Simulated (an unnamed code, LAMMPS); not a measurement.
# A ladder of settings on free surface of ionic liquid triethylsulfonium formate with water at 380 K (81 atoms), part 3 of 4

Aim: see how far forces, energy and gap of free surface of ionic liquid triethylsulfonium formate with water at 380 K (81 atoms) move when the settings change, and what each change costs. A setting counts as converged where the r.m.s. difference of forces stays under 1 % of the r.m.s. force.

unnamed code; Kohn-Sham DFT, PBE+D3(BJ), PAW (set soft_2), plane waves.

The cell: 21 C, 3 S, 50 H and 7 O. The network of contacts between molecules at the start is that of the classical potential that made the cell. Only the Γ point is sampled, in a cell whose shortest periodic width is 9 Å.

So far. Step 5 (Spin polarised): Forces differ from the reference by 0.011 meV/Å r.m.s., 0.0011 % of their size. It took 25 s and 20 cycles; the reference's time can't be set against it, since the two runs asked for unlike analyses. The run ended on the unpolarised solution; from a start without moments that doesn't show that none is preferred. Step 6 (Support functions high): The refusal is over memory: the job needs 9.34 GiB where 8.00 GiB were allowed.

### 7. Support functions high

Level of this step: Kohn-Sham DFT, PBE+D3(BJ), PAW (set soft_2), localised support functions (high) (unnamed code).

After the refusal for memory the run is tried again with basis.xc_grid typed, in the hope of saving memory. Against the reference, the basis becomes support functions and the exchange-correlation grid changes.

Contents of input.yaml:

```yaml
crystal:
  lattice:
    - [8.66843, 0.0, 0.0]
    - [0.0, 8.66843, 0.0]
    - [0.0, 0.0, 21.47169]
  atoms:
    [... the 81 atom lines of step 3 ...]
kpoints:
  mp_grid: { grid: [1, 1, 1] }
hamiltonian:
  xc: pbe
  dispersion: d3bj
scf:
  occupations: { method: fermi_dirac, width: 0.025 }
  eigensolver: { kind: { support_functions: { accuracy: high } } }
  mixing: { beta: 0.2 }
  max_iter: 150
output:
  forces: true
  populations: true
  dos:
    method: { smearing: { sigma: 0.15 } }
    de: 0.1
    projected: { site_lists: { C: [C], H: [H], O: [O], S: [S] } }
  eigenvalues: true
basis:
  xc_grid: 1
```

Command:

```
dft run input.yaml --threads 4 --pin off --max-ram 8192MiB --backend cpu --events-out ev --progress --plain --runs-dir out
```

The log of the run:

```text
Warning: scf.eigensolver.kind.support_functions: disabling space-group detection — the functions' gradient is summed over unrotated k-points, so no spatial operation reduces the k-mesh or symmetrises the density; time reversal is kept, so that k and −k are solved as one point where they differ and the mesh holds both, and exact exchange and, on two spinor components, a DFT+U term hold to it where the run has them: [...]
Warning: basis.ecutwfc = 631 eV, auto-derived: no grid that the accuracy of the support functions lays serves the files at the lower one that their records recommend; a deck with other species or settings can derive another value
Warning: support functions under the default level of basis.xc_grid: at basis.xc_grid: 1 exchange and correlation are summed on fewer points, where forces can miss the bounds of the functions' level; take no difference of energies between a run at 1 and one at another level, and run at basis.xc_grid: [...]
settings of this run that can trade accuracy for cost: scf.eigensolver.kind.support_functions [...]
Engine: dft, aarch64-unknown-linux-gnu
Pseudopotentials: kind: paw
Pseudopotential: C, paw, valence charge 4, recommended cutoff 420 eV (normal), C.paw
Pseudopotential: S, paw, valence charge 6, recommended cutoff 420 eV (normal), S.paw
Pseudopotential: H, paw, valence charge 1, recommended cutoff 420 eV (normal), H.paw
Pseudopotential: O, paw, valence charge 6, recommended cutoff 420 eV (normal), O.paw
[... 5 lines on functional and potentials left out ...]
Error: memory limit exceeded: the `scf loop` phase needs 9.29 GiB against the run's memory maximum of 8.00 GiB; largest carriers: support functions 6.14 GiB, kept support functions 1.00 GiB, density mixer 0.69 GiB, iteration grids 0.44 GiB, unmodelled-tail allowance 0.36 GiB; [...]
with nothing else changed it takes a maximum of at least 9.29 GiB, with nothing to spare, and 10.22 GiB leaves up to a tenth: --max-ram 10.22GiB where that set the maximum, else more of the term that did, and with no share typed, where 10.22 GiB is over 0.88 of the host's memory or its container's limit, [...]
```

Wall time 6.8 s (4 threads of Arm Neoverse V1, shared host); peak memory 0.65 GiB.

The run ended with an error.

The program's message: “Error: memory limit exceeded: the `scf loop` phase needs 9.29 GiB against the run's memory maximum of 8.00 GiB; largest carriers: support functions 6.14 GiB, kept support functions 1.00 GiB, density m …”

The refusal is over memory: the job needs 9.29 GiB where 8.00 GiB were allowed.

### 8. Norm-conserving potentials (1240 eV)

The potentials are swapped, which tests an error that a higher cutoff doesn't remove. Both sets freeze the same number of core electrons. Besides, the cutoff goes from 420 to 1240 eV.

This step: Kohn-Sham DFT, PBE+D3(BJ), norm-conserving pseudopotentials, plane waves (unnamed code).

input.yaml, the sections that differ from step 7:

```yaml
hamiltonian:
  xc: pbe
  dispersion: d3bj
  pseudopotentials: { kind: nc }
scf:
  occupations: { method: fermi_dirac, width: 0.025 }
# crystal, kpoints, output: as in step 7
# basis: removed
```

The log of the run:

```text
[...]
Crystal: 81 atoms, lattice volume = 1613.419 Å³
Basis set: ecut = 1240 eV, 159823 PW (Γ), exchange–correlation on 200×200×500 points (8 copies of the dense FFT grid, shifted against one another)
Bands: 178, of which v1, the nominal top of the filled ones, is band 97 counted from 1 (96 counted from 0)
Symmetry: 1 space group operations
[...]
k-points: 1
[...]
SCF iter   1: F=—  HF=-8439.788587 eV  |F-HF|=—  |Δ(HF+E_count)|=         —  Δρ=9.06e-2  dr2=1.49e2  ethr=3.10e-3  ⟨swp⟩=8.0  Hψ=1127  notcnv=0  defer=44
[...]
SCF iter  11: F=—  HF=-8389.466838 eV  |F-HF|=—  |Δ(HF+E_count)|=   9.24e-9  Δρ=6.18e-6  dr2=4.82e-7  ethr=1.85e-9  ⟨swp⟩=3.0  Hψ=200  notcnv=0  defer=75
SCF iter  12: F=-8389.466838 eV  HF=-8389.466838 eV  |F-HF|=2.09e-8  |Δ(HF+E_count)|=   1.43e-8  Δρ=1.73e-6  dr2=2.66e-8  ethr=5.15e-11  ⟨swp⟩=24.0  Hψ=2230  notcnv=0
SCF 1 converged in 12 iterations: F = -8389.466838 eV  dr2 = 2.66e-8
SCF converged after 12 iterations
Free energy (F): -8389.466838 eV
[...]
Internal energy: -8389.466838 eV  (E = F + TS)
E sigma→0 (E₀):  -8389.466838 eV
Fermi energy:    -0.737292 eV
[...]
Σ components = -8389.466838   (vs F -8389.466838, Δ=0.00e0)
--- Forces (eV/Å), atoms counted from 1 ---
  atom   1  C      0.29771520    -0.39477247     0.51665772
  atom   2  C     -0.76653268     0.06484380     0.13285743
  atom   3  S     -0.52330065     1.39683000     1.27490416
  atom   4  C      0.97398438    -0.64389538     2.41379257
[...]
atom  81  H     -0.89299297     0.40697892    -1.40479105
  max |Σ_I F_I| component: 7.67e-5 eV/Å
--- Band table (eV) ---
[...]
--- Löwdin populations: 81 sites ---
  site symbol       q [e]
     0      C      4.4381
     1      C      4.3251
     2      S      5.1672
[...]
80      H      0.6004
  spilling = 0.016140 (of n_electrons = 194.000000)
```

Run time: 67 s. Hardware: 4 threads; peak memory 4.6 GiB; 4.4 min of CPU time.

Forces differ from the reference by 11 meV/Å r.m.s., 1.1 % of their size. It took 67 s and 12 cycles; the reference's time can't be set against it, since the two runs asked for unlike analyses.

### 9. Functional HSE06+D3(BJ)

HSE06 mixes in a quarter of exact exchange at short range, which counters self-interaction, at a higher cost. Besides, the parameters of the dispersion term change with the functional.

This step: Kohn-Sham DFT, HSE06+D3(BJ), PAW (set soft_2), plane waves (unnamed code).

input.yaml, as its differences from that of step 8:

```diff
@@ -10,5 +10,4 @@
 hamiltonian:
-  xc: pbe
+  xc: hse06
   dispersion: d3bj
-  pseudopotentials: { kind: nc }
 scf:
@@ -19,3 +18,3 @@
   dos:
-    method: { smearing: { sigma: 0.15 } }
+    method: { smearing: { sigma: 0.1 } }
     de: 0.1
```

The log of the run:

```text
exact exchange: scf.exx.singularity resolves to wigner_seitz, which cuts the screened interaction at the faces of the exchange supercell's Wigner-Seitz cell, so that each pair interacts once, at the shortest of its separations (the periodic images that this leaves out come, [...]
[...]
Crystal: 81 atoms, lattice volume = 1613.419 Å³
Basis set: ecut = 420 eV, 31607 PW (Γ), exchange–correlation on 120×120×288 points (8 copies of the dense FFT grid, shifted against one another)
Bands: 178, of which v1, the nominal top of the filled ones, is band 97 counted from 1 (96 counted from 0)
Symmetry: 1 space group operations
[...]
k-points: 1
[...]
SCF iter   1: F=—  HF=-12745.100678 eV  |F-HF|=—  |Δ(HF+E_count)|=         —  Δρ=6.94e-3  dr2=1.85e0  ethr=1.77e-3  ⟨swp⟩=13.0  Hψ=1310  notcnv=0  reapply=1
[...]
SCF iter   6: F=—  HF=-12744.337210 eV  |F-HF|=—  |Δ(HF+E_count)|=   9.24e-5  Δρ=1.64e-4  dr2=2.86e-4  ethr=1.35e-6  ⟨swp⟩=6.0  Hψ=343  notcnv=0  defer=2
SCF iter   7: F=-12744.337325 eV  HF=-12744.337350 eV  |F-HF|=2.54e-5  |Δ(HF+E_count)|=   1.40e-4  Δρ=7.65e-5  dr2=7.93e-5  ethr=1.47e-7  ⟨swp⟩=6.0  Hψ=384  notcnv=0  defer=1
SCF 1 stopped early in 7 iterations: F = -12744.337325 eV  dr2 = 7.93e-5
[...]
Exchange kernel: α = 0.2500, screened, ω = 0.2079 Å⁻¹, Wigner–Seitz truncation, v(0) = 890.5823 eV·Å³, q-mesh 1×1×1, nearest image of the exchange supercell L = 8.67 Å, pair-density grid 45×45×108, without the augmentation charges, whose exchange is taken in its separable form (sized by the pseudopotential files, 60×60×144 at the most)
Frozen-core exchange: fock
SCF iter   1: F=—  HF=-12746.240917 eV  |F-HF|=—  |Δ(HF+E_count)|=         —  Δρ=4.37e-3  dr2=2.59e-1  ethr=4.09e-7  ⟨swp⟩=17.0  Hψ=1232  notcnv=0
[...]
SCF iter   6: F=—  HF=-12746.207395 eV  |F-HF|=—  |Δ(HF+E_count)|=   1.93e-3  Δρ=2.63e-4  dr2=1.12e-3  ethr=3.11e-7  ⟨swp⟩=6.0  Hψ=367  notcnv=0  defer=2
SCF iter   7: F=-12746.207099 eV  HF=-12746.207107 eV  |F-HF|=8.28e-6  |Δ(HF+E_count)|=   2.88e-4  Δρ=4.41e-5  dr2=2.33e-5  ethr=3.11e-7  ⟨swp⟩=5.0  Hψ=327  notcnv=0  defer=1
SCF 2 stopped early in 7 iterations: F = -12746.207099 eV  dr2 = 2.33e-5
  Residual-converged pass: ⟨swp⟩=5.0  Hψ=444  notcnv=0  max |occ|·‖R‖ = 5.8e-6 eV (tolerance 6.7e-6 eV)  dr2=2.32e-5  dr2_onsite=7.10e-7  max |Δocc| = 0.0e0
[...]
hybrid outer 1: dexx = +6.116e-2 eV, tail = 7.73e-5 eV
[...]
Frozen-core exchange: fock
SCF iter   1: F=—  HF=-12746.206810 eV  |F-HF|=—  |Δ(HF+E_count)|=         —  Δρ=4.40e-5  dr2=2.64e-5  ethr=1.99e-7  ⟨swp⟩=11.0  Hψ=656  notcnv=0
[...]
SCF iter   5: F=-12746.206805 eV  HF=-12746.206805 eV  |F-HF|=3.26e-9  |Δ(HF+E_count)|=   3.87e-8  Δρ=7.27e-7  dr2=8.66e-9  ethr=7.99e-11  ⟨swp⟩=5.0  Hψ=311  notcnv=0  defer=1
SCF 3 converged in 5 iterations: F = -12746.206805 eV  dr2 = 8.66e-9
[...]
hybrid outer 2: dexx = +1.361e-6 eV, tail = 2.22e-8 eV, Δε = 2.64e-3 eV (about 5.99e-5 eV left of the loop's levels), ΔF = 1.41e-2 eV/Å (tail 1.42e-3)
[...]
Frozen-core exchange: fock
SCF iter   1: F=—  HF=-12746.206805 eV  |F-HF|=—  |Δ(HF+E_count)|=         —  Δρ=1.15e-6  dr2=1.11e-8  ethr=5.72e-11  ⟨swp⟩=15.0  Hψ=692  notcnv=0
[...]
SCF iter   2: F=-12746.206805 eV  HF=-12746.206805 eV  |F-HF|=4.84e-10  |Δ(HF+E_count)|=   2.77e-9  Δρ=3.99e-7  dr2=1.08e-9  ethr=5.53e-12  ⟨swp⟩=4.0  Hψ=320  notcnv=0
SCF 4 converged in 2 iterations: F = -12746.206805 eV  dr2 = 1.08e-9
[...]
The result ahead of the solve for the band table, with the exchange loop's own table, told since no file at a place of the run's own has it by now; the run can take it back:
hybrid SCF converged: 3 outer / 14 inner (+7 warm-up), last move |dexx| = 1.21e-9 eV, tail = 2.35e-9 eV
Stability not checked: this state was not tested for a lower state beside it, because the functional holds exact exchange (a hybrid, or Hartree-Fock), whose exchange loop this test does not read (fock_operator; see scf.lower_state_search)
Free energy (F): -12746.206805 eV
Frozen-core exchange: fock
[...]
Internal energy: -12746.206805 eV  (E = F + TS)
E sigma→0 (E₀):  -12746.206805 eV
Fermi energy:    -0.964747 eV
[...]
Σ components = -12746.206805   (vs F -12746.206805, Δ=1.82e-12)
--- Forces (eV/Å), atoms counted from 1 ---
  atom   1  C      0.30548245    -0.36612542     0.48539599
  atom   2  C     -0.74356288     0.02761536     0.24662076
  atom   3  S     -1.02437826     1.52513091     1.30627042
  atom   4  C      0.98236912    -0.65234414     2.55005604
[...]
atom  81  H     -1.15954649     0.39942823    -1.86207199
  max |Σ_I F_I| component: 9.26e-5 eV/Å
--- Band table (eV) ---
[...]
Free energy (F): -12746.206805 eV
Frozen-core exchange: fock
[...]
Internal energy: -12746.206805 eV  (E = F + TS)
E sigma→0 (E₀):  -12746.206805 eV
Fermi energy:    -0.964747 eV
[...]
Σ components = -12746.206805   (vs F -12746.206805, Δ=1.82e-12)
--- Forces (eV/Å), atoms counted from 1 ---
  atom   1  C      0.30548245    -0.36612542     0.48539599
  atom   2  C     -0.74356288     0.02761536     0.24662076
  atom   3  S     -1.02437826     1.52513091     1.30627042
  atom   4  C      0.98236912    -0.65234414     2.55005604
[...]
atom  81  H     -1.15954649     0.39942823    -1.86207199
  max |Σ_I F_I| component: 9.26e-5 eV/Å
--- Band table (eV) ---
[...]
--- Löwdin populations: 81 sites ---
  site symbol       q [e]
     0      C      4.4568
     1      C      4.3371
     2      S      5.1667
[...]
80      H      0.5946
  spilling = 0.015946 (of n_electrons = 194.000000)
```

Run time: 2.3 min. Hardware: 4 threads; peak memory 2.6 GiB.

Forces differ from the reference by 231 meV/Å r.m.s., 23 % of their size; the gap by +1.7 eV. It took 2.3 min and 21 cycles; the reference's time can't be set against it, since the two runs asked for unlike analyses.

Numbers from this run:

* free energy: -12746.2068 eV
* free energy per atom: -157.3606 eV/atom
* SCF cycles: 21
* r.m.s. force component: 1.092 eV/Å
* longest force: 4.342 eV/Å
* Fermi energy: -0.9647 eV
* gap (highest filled to lowest empty level): 3.158 eV
* spilling of the projection: 0.01595

Length of the force by element and coordination:

```tsv
element	coordination	atoms	mean length of the force (eV/Å)	spread	least	most
C	all	21	2.12	1.04	0.680	4.34
C	3	3	1.42	0.0206	1.39	1.44
C	4	18	2.24	1.07	0.680	4.34
H	all	50	1.36	0.737	0.496	3.46
O	all	7	1.82	0.664	0.975	2.66
O	1	6	1.96	0.626	0.975	2.66
O	2	1	1.03	0	1.03	1.03
S	all	3	2.96	0.607	2.25	3.73
```

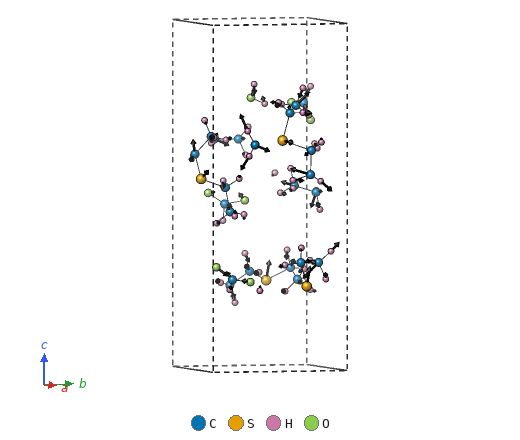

Forces as arrows; the longest in the cell is 4.34 eV/Å. Bonds to atoms that aren't drawn are left out. Some periodic images of atoms are drawn too.

Löwdin charges by element and coordination (they lack the spilled electrons, 0.038 e an atom on average):

```tsv
element	coordination	atoms	mean charge (e)	spread	least	most
C	all	21	-0.271	0.309	-0.471	0.483
C	3	3	0.472	0.0096	0.460	0.483
C	4	18	-0.395	0.0626	-0.471	-0.290
H	all	50	0.217	0.0575	0.0255	0.405
O	all	7	-0.625	0.0606	-0.768	-0.586
O	1	6	-0.601	0.0176	-0.630	-0.586
O	2	1	-0.768	0	-0.768	-0.768
S	all	3	0.778	0.0454	0.722	0.833
```

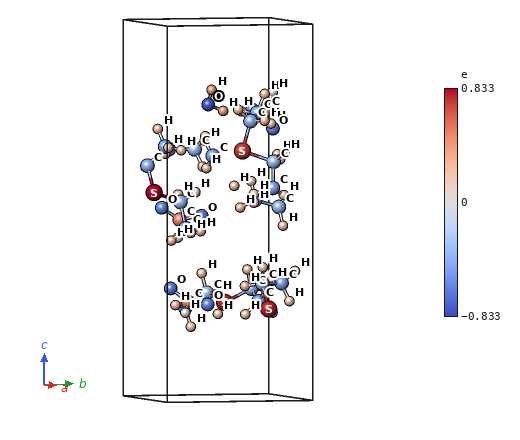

Atoms coloured by Löwdin charge. Bonds to atoms that aren't drawn are left out. Some periodic images of atoms are drawn too.

States in the cell by windows of 1 eV, zero at the Fermi level; the larger projections on atomic orbitals stand beside the total:

```tsv
from (eV)	to (eV)	total	C p	H s	O p	S p	C s
-18	-17	0.2	0.0	0.0	0.0	0.0	0.1
-17	-16	5.8	1.0	1.3	0.0	0.0	2.4
-16	-15	0.0	0.0	0.0	0.0	0.0	0.0
-15	-14	11.1	2.1	3.6	0.0	0.7	4.5
-14	-13	6.9	1.7	2.0	0.0	0.4	1.9
-13	-12	0.0	0.0	0.0	0.0	0.0	0.0
-12	-11	1.7	0.5	0.3	0.4	0.1	0.2
-11	-10	19.8	10.6	4.1	0.9	2.4	0.8
-10	-9	14.6	7.7	3.6	1.4	0.6	0.5
-9	-8	11.6	7.4	2.9	0.5	0.3	0.1
-8	-7	28.3	15.3	6.0	3.7	1.8	0.1
-7	-6	34.0	15.0	8.4	5.7	3.5	0.1
-6	-5	7.9	2.9	1.5	2.9	0.3	0.0
-5	-4	2.0	0.0	0.0	2.0	0.0	0.0
-4	-3	1.8	0.0	0.0	1.7	0.0	0.0
-3	-2	10.1	0.1	0.4	9.4	0.0	0.0
-2	-1	6.2	0.1	0.8	5.2	0.0	0.0
-1	1	0.0	0.0	0.0	0.0	0.0	0.0
1	2	8.8	2.4	0.8	0.0	3.0	1.1
2	3	8.0	1.2	1.7	0.0	1.2	0.9
3	4	11.9	1.7	3.1	0.2	0.3	0.8
4	5	26.3	4.0	5.6	0.8	0.5	1.3
```

Between -24 and -18 eV lie 32 more states.

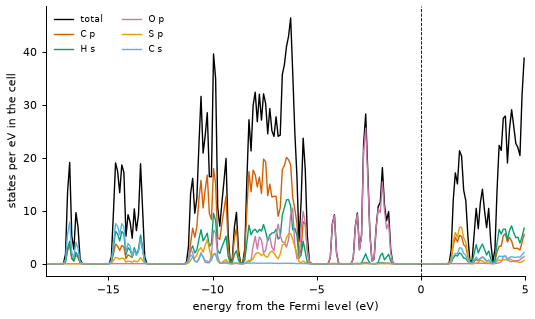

Total and projected density of states, with the broadening of the input.

The levels nearest the highest filled one (over half full), pooled over k-points and spins:

```tsv
level less the highest filled one (eV)	occupation
-1.07	2
-0.962	2
-0.502	2
-0.309	2
-0.227	2
0	2
3.16	0
3.26	0
3.41	0
3.47	0
3.58	0
3.74	0
```

### 10. Functional revPBE+D3(BJ)

This functional strengthens the gradient correction of exchange, which tends to weaken binding against PBE. Besides, the parameters of the dispersion term change with the functional.

This step: Kohn-Sham DFT, revPBE+D3(BJ), PAW (set soft_2), plane waves (unnamed code).

input.yaml, as its differences from that of step 9:

```diff
@@ -10,3 +10,3 @@
 hamiltonian:
-  xc: hse06
+  xc: revpbe
   dispersion: d3bj
@@ -16,3 +16,3 @@
   forces: true
-  populations: true
+  populations: intrinsic
   dos:
```

The log of the run:

```text
[...]
Crystal: 81 atoms, lattice volume = 1613.419 Å³
Basis set: ecut = 420 eV, 31607 PW (Γ), exchange–correlation on 120×120×288 points (8 copies of the dense FFT grid, shifted against one another)
Bands: 178, of which v1, the nominal top of the filled ones, is band 97 counted from 1 (96 counted from 0)
Symmetry: 1 space group operations
[...]
k-points: 1
[...]
SCF iter   1: F=—  HF=-12791.675400 eV  |F-HF|=—  |Δ(HF+E_count)|=         —  Δρ=7.70e-3  dr2=2.07e0  ethr=1.77e-3  ⟨swp⟩=6.0  Hψ=860  notcnv=0  defer=31
[...]
SCF iter   9: F=—  HF=-12790.853663 eV  |F-HF|=—  |Δ(HF+E_count)|=   1.02e-6  Δρ=7.17e-6  dr2=6.73e-7  ethr=1.76e-9  ⟨swp⟩=3.0  Hψ=202  notcnv=0  defer=75
SCF iter  10: F=-12790.853663 eV  HF=-12790.853663 eV  |F-HF|=3.86e-8  |Δ(HF+E_count)|=   1.37e-7  Δρ=2.09e-6  dr2=4.44e-8  ethr=5.15e-11  ⟨swp⟩=15.0  Hψ=1393  notcnv=0
SCF 1 converged in 10 iterations: F = -12790.853663 eV  dr2 = 4.44e-8
[...]
SCF converged after 10 iterations
Free energy (F): -12790.853663 eV
[...]
Internal energy: -12790.853663 eV  (E = F + TS)
E sigma→0 (E₀):  -12790.853663 eV
Fermi energy:    -0.606013 eV
[...]
Σ components = -12790.853663   (vs F -12790.853663, Δ=0.00e0)
--- Forces (eV/Å), atoms counted from 1 ---
  atom   1  C      0.32450286    -0.37435083     0.35987268
  atom   2  C     -0.84417751     0.14653463     0.25065016
  atom   3  S     -0.36369801     1.39693160     1.29845097
  atom   4  C      0.84719871    -0.74760260     2.44272563
[...]
atom  81  H     -0.86372437     0.44102073    -1.37017290
  max |Σ_I F_I| component: 4.41e-5 eV/Å
--- Band table (eV) ---
[...]
--- intrinsic populations: 81 sites ---
  site symbol       q [e]
     0      C      4.5412
     1      C      4.4109
     2      S      5.2177
[...]
80      H      0.6122
  spilling = 0.000000 (of n_electrons = 194.000000)
```

It took 13 s on 4 threads; peak memory 1.3 GiB; 47 s of CPU time.

Forces differ from the reference by 65 meV/Å r.m.s., 6.3 % of their size; the gap by -0.032 eV.

### 11. Functional PBEsol+D3(BJ)

PBEsol restores the gradient expansion of exchange for slowly varying densities and usually gives shorter bonds in solids than PBE. Besides, the parameters of the dispersion term change with the functional.

This step: Kohn-Sham DFT, PBEsol+D3(BJ), PAW (set soft_2), plane waves (unnamed code).

input.yaml, as its differences from that of step 10:

```diff
@@ -10,3 +10,3 @@
 hamiltonian:
-  xc: revpbe
+  xc: pbesol
   dispersion: d3bj
@@ -18,3 +18,3 @@
   dos:
-    method: { smearing: { sigma: 0.1 } }
+    method: { smearing: { sigma: 0.15 } }
     de: 0.1
```

The log of the run:

```text
[...]
Crystal: 81 atoms, lattice volume = 1613.419 Å³
Basis set: ecut = 420 eV, 31607 PW (Γ), exchange–correlation on 120×120×288 points (8 copies of the dense FFT grid, shifted against one another)
Bands: 178, of which v1, the nominal top of the filled ones, is band 97 counted from 1 (96 counted from 0)
Symmetry: 1 space group operations
[...]
k-points: 1
[...]
SCF iter   1: F=—  HF=-12545.043540 eV  |F-HF|=—  |Δ(HF+E_count)|=         —  Δρ=6.18e-3  dr2=1.60e0  ethr=1.77e-3  ⟨swp⟩=6.0  Hψ=862  notcnv=0  defer=34
[...]
SCF iter   9: F=—  HF=-12544.402378 eV  |F-HF|=—  |Δ(HF+E_count)|=   6.51e-7  Δρ=6.13e-6  dr2=4.60e-7  ethr=3.19e-9  ⟨swp⟩=3.0  Hψ=201  notcnv=0  defer=75
SCF iter  10: F=-12544.402378 eV  HF=-12544.402378 eV  |F-HF|=5.19e-8  |Δ(HF+E_count)|=   2.64e-7  Δρ=1.93e-6  dr2=4.45e-8  ethr=5.15e-11  ⟨swp⟩=22.0  Hψ=1311  notcnv=0
SCF 1 converged in 10 iterations: F = -12544.402378 eV  dr2 = 4.45e-8
[...]
SCF converged after 10 iterations
Free energy (F): -12544.402378 eV
[...]
Internal energy: -12544.402378 eV  (E = F + TS)
E sigma→0 (E₀):  -12544.402378 eV
Fermi energy:    -0.730799 eV
[...]
Σ components = -12544.402378   (vs F -12544.402378, Δ=0.00e0)
--- Forces (eV/Å), atoms counted from 1 ---
  atom   1  C      0.25294128    -0.47543773     0.83980011
  atom   2  C     -0.66187902    -0.21225169    -0.07859604
  atom   3  S     -0.77758873     1.43042800     1.26001622
  atom   4  C      1.30003135    -0.47009290     2.24386559
[...]
atom  81  H     -0.84919925     0.40721419    -1.31995045
  max |Σ_I F_I| component: 8.05e-5 eV/Å
--- Band table (eV) ---
[...]
--- intrinsic populations: 81 sites ---
  site symbol       q [e]
     0      C      4.5642
     1      C      4.4240
     2      S      5.2185
[...]
80      H      0.6063
  spilling = -0.000000 (of n_electrons = 194.000000)
```

The job ended after 12 s (4 threads; peak memory 1.3 GiB; 45 s of CPU time).

Forces differ from the reference by 124 meV/Å r.m.s., 12 % of their size; the gap by +0.015 eV.

(Part 3 of 4 ends here.)

[Logs are printed without paths, hosts, clocks, repeated set-up lines and the standing remarks that a program may print on its own settings, such as how far it seeks lower states.]

[Hosts, paths, dates, database ids (printed as entryN), source tags and the programs' standing remarks are cut or masked in the printed files.]
